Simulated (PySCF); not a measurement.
**C$_{3}$H$_{3}$N: one change and its effect**

System: C$_{3}$H$_{3}$N.
Method of the first run: GIAO WP04/pcSseg-2 NMR shielding, non-relativistic, gas phase (PySCF 2.14.0).

The geometry comes from this level: PBE0-D3(BJ)/def2-SVP. Text and figures count atoms from 1; the logs count them from 0 in places.

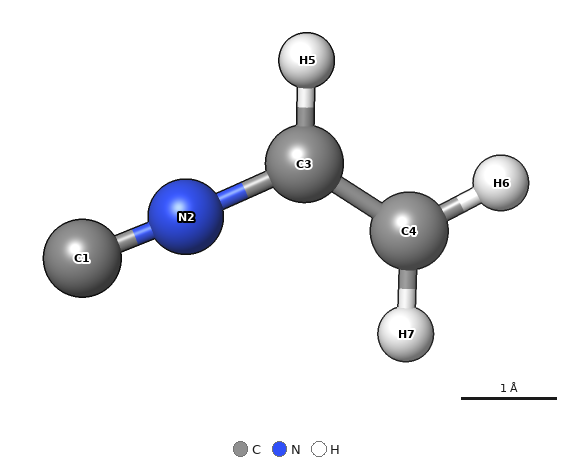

**Figure 1.** The structure as given in the input (ball-and-stick view, seen on its broad side; atoms are numbered from 1 in the order of the input). Bond lengths as drawn: C–C 1.33 Å, C–H 1.09 Å and C–N 1.18 to 1.37 Å.

## Input file, the first run
```
{"job": {"kind": "nmr", "xc": "WP04", "basis": "pcSseg-2", "pop": false}, "charge": 0, "multiplicity": 1}
C      0.244845    -0.170272     2.482991
N      0.181643     0.088958     1.336676
C      0.120891     0.441533     0.011935
C     -0.182665    -0.417866    -0.963423
H      0.342459     1.494818    -0.187462
H     -0.213663    -0.072674    -1.997724
H     -0.401669    -1.466498    -0.751521
```

The first line tells a small driver script what to run in PySCF; the rest is the geometry in Å.

Launched with:
```bash
OMP_NUM_THREADS=1 python <driver script> task.json out
```

Hardware: 1 CPU thread, shared host.

## Output (the first run)
```
coarse grid: 6184 points
cycle   1  E = -174.8428097338  dE =  3.934e-01  |g| = 4.407e-01  |ddm| = 1.791e+00
cycle   2  E = -174.8204987634  dE =  2.231e-02  |g| = 5.170e-01  |ddm| = 6.479e-01
cycle   3  E = -174.8770617447  dE = -5.656e-02  |g| = 1.940e-01  |ddm| = 3.798e-01
cycle   4  E = -174.8868635476  dE = -9.802e-03  |g| = 3.350e-02  |ddm| = 1.426e-01
cycle   5  E = -174.8869033801  dE = -3.983e-05  |g| = 2.999e-02  |ddm| = 3.217e-02
cycle   6  E = -174.8871160448  dE = -2.127e-04  |g| = 2.452e-03  |ddm| = 1.719e-02
cycle   7  E = -174.8871174771  dE = -1.432e-06  |g| = 4.481e-04  |ddm| = 2.168e-03
final grid: 60736 points
cycle   8  E = -174.8987952792  dE = -8.079e-05  |g| = 4.899e-03  |ddm| = 4.766e-02
cycle   9  E = -174.8987952763  dE =  2.913e-09  |g| = 4.815e-03  |ddm| = 7.805e-03
cycle  10  E = -174.8988007517  dE = -5.475e-06  |g| = 1.361e-03  |ddm| = 3.878e-03
cycle  11  E = -174.8988011785  dE = -4.268e-07  |g| = 6.087e-04  |ddm| = 1.202e-03
cycle  12  E = -174.8988012454  dE = -6.691e-08  |g| = 2.373e-04  |ddm| = 3.268e-04
cycle  13  E = -174.8988012577  dE = -1.222e-08  |g| = 7.310e-05  |ddm| = 1.765e-04
cycle  14  E = -174.8988012589  dE = -1.285e-09  |g| = 1.576e-05  |ddm| = 4.946e-05
cycle  15  E = -174.8988012590  dE = -5.736e-11  |g| = 1.121e-06  |ddm| = 1.016e-05
converged SCF energy = -174.8988012590

GIAO shielding tensors (ppm)
atom      isotropic    diamagn.    paramagn.     s11        s22        s33       span
  0 C      -22.393     261.573    -283.966   -142.844   -135.800    211.465    354.309
  1 N       51.944     329.934    -277.990   -109.664    -85.247    350.743    460.407
  2 C       43.079     251.662    -208.583    -71.574     80.492    120.318    191.893
  3 C       41.847     253.639    -211.792    -83.636     58.254    150.923    234.559
  4 H       25.790      29.743      -3.953     22.914     26.032     28.424      5.510
  5 H       26.333      30.164      -3.831     23.753     26.163     29.082      5.329
  6 H       26.076      30.979      -4.903     22.625     25.862     29.741      7.116
```

For the second run the input was changed thus:
```diff
-"xc": "WP04"
+"xc": "B97-2"
```

How does the second run compare with the first run?

The total energies belong to different methods, so their difference says nothing on which is more stable or more accurate. The HOMO goes from −9.22 to −7.92 eV. The LUMO goes from −3.52 to −1.51 eV. The dipole moment goes from 3.42 to 3.46 D. Of all shieldings, the largest change is that of C1, by +14.6 ppm. The functional changes from WP04 to B97-2. Exact exchange removes part of the self-interaction error of semilocal functionals, which pushes filled and empty levels apart. The SCF takes 13 iterations against 15.

## Output (the second run)
```
coarse grid: 6184 points
cycle   1  E = -170.7754894229  dE =  4.257e-01  |g| = 2.789e-01  |ddm| = 1.876e+00
cycle   2  E = -170.7676118177  dE =  7.878e-03  |g| = 3.187e-01  |ddm| = 3.830e-01
cycle   3  E = -170.7901516031  dE = -2.254e-02  |g| = 1.069e-01  |ddm| = 2.328e-01
cycle   4  E = -170.7927912373  dE = -2.640e-03  |g| = 3.013e-02  |ddm| = 6.975e-02
cycle   5  E = -170.7929224355  dE = -1.312e-04  |g| = 1.646e-02  |ddm| = 2.066e-02
cycle   6  E = -170.7929912466  dE = -6.881e-05  |g| = 1.300e-03  |ddm| = 1.156e-02
cycle   7  E = -170.7929916688  dE = -4.222e-07  |g| = 2.328e-04  |ddm| = 1.484e-03
final grid: 60736 points
cycle   8  E = -170.7950721436  dE = -5.478e-05  |g| = 2.118e-03  |ddm| = 5.612e-02
cycle   9  E = -170.7950712480  dE =  8.956e-07  |g| = 2.932e-03  |ddm| = 2.719e-03
cycle  10  E = -170.7950728701  dE = -1.622e-06  |g| = 8.799e-04  |ddm| = 1.696e-03
cycle  11  E = -170.7950730274  dE = -1.573e-07  |g| = 2.532e-04  |ddm| = 5.531e-04
cycle  12  E = -170.7950730430  dE = -1.559e-08  |g| = 5.162e-05  |ddm| = 1.703e-04
cycle  13  E = -170.7950730437  dE = -7.564e-10  |g| = 8.830e-06  |ddm| = 5.426e-05
converged SCF energy = -170.7950730437

GIAO shielding tensors (ppm)
atom      isotropic    diamagn.    paramagn.     s11        s22        s33       span
  0 C       -7.751     265.043    -272.794   -121.224   -115.749    213.720    334.944
  1 N       60.571     336.509    -275.938    -96.065    -76.131    353.909    449.974
  2 C       56.057     252.770    -196.712    -57.844     93.108    132.907    190.751
  3 C       55.220     253.379    -198.159    -67.724     72.197    161.187    228.912
  4 H       25.311      29.402      -4.091     22.305     25.569     28.060      5.754
  5 H       25.928      29.774      -3.846     23.289     25.760     28.734      5.445
  6 H       25.622      30.832      -5.210     22.094     25.486     29.288      7.194
```

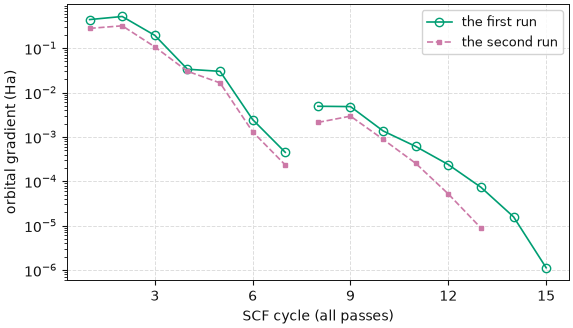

**Figure 2.** Convergence of the two runs: orbital gradient against the SCF cycle. A break in a curve parts two SCF passes (coarse and final grid). The first run takes 15 cycles in all, and the second run takes 13.

## The two runs side by side

| quantity | the first run | the second run |
| --- | --- | --- |
| outcome | converged | converged |
| total energy (hartree) | −174.898801 | −170.795073 |
| HOMO (eV) | −9.22 | −7.92 |
| LUMO (eV) | −3.52 | −1.51 |
| dipole moment (D) | 3.42 | 3.46 |
| shielding of C1 (ppm) | −22.4 | −7.8 |
| shielding of N2 (ppm) | 51.9 | 60.6 |
| shielding of C3 (ppm) | 43.1 | 56.1 |
| shielding of C4 (ppm) | 41.8 | 55.2 |
| shielding of H5 (ppm) | 25.8 | 25.3 |
| shielding of H6 (ppm) | 26.3 | 25.9 |
| shielding of H7 (ppm) | 26.1 | 25.6 |
| SCF iterations | 15 | 13 |
| basis functions | 186 | 186 |
| wall time (shared host) | 9 s | 8.2 s |

Hardware for the timed runs behind this: one thread of Arm Neoverse V1. The machines were shared with other jobs.
